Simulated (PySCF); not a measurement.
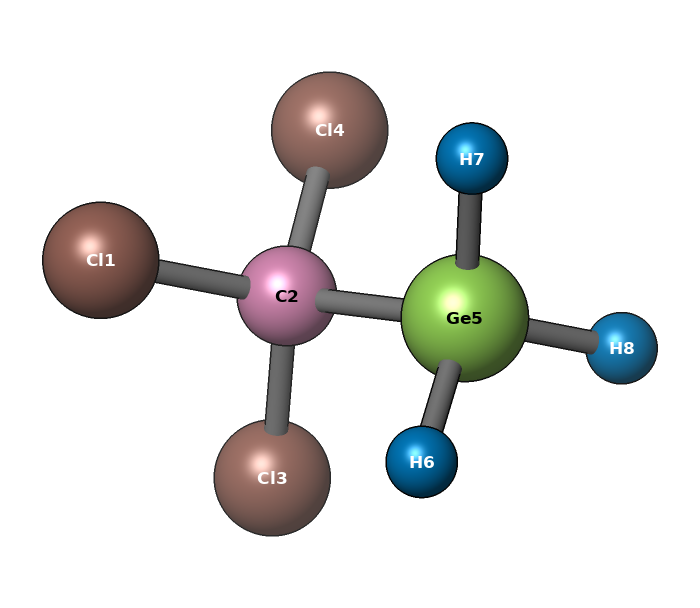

Computed geometry: PBE0-D3(BJ)/def2-SVP optimisation. No frequency run is at hand to confirm it as a minimum. Properties computed with B3LYP/pcJ-1 (pcSseg-1 on Ge) indirect spin-spin coupling, non-relativistic, gas phase (PySCF 2.14.0). Isotopes: 13C, 1H.

Give the spin–spin coupling constants of these pairs, with the number of bonds between them: C2/H6, C2/H7, C2/H8, H6/H7, H6/H8, H7/H8.

| pair | bonds apart | J (Hz) |
| --- | --- | --- |
| C2, H6 | 2 | 11.9 |
| C2, H7 | 2 | 11.9 |
| C2, H8 | 2 | 11.9 |
| H6, H7 | 2 | 16.8 |
| H6, H8 | 2 | 16.7 |
| H7, H8 | 2 | 16.8 |

Cost: the PySCF run behind this (8 atoms in its input) needed 48 s (wall time) on one thread (processor not recorded).
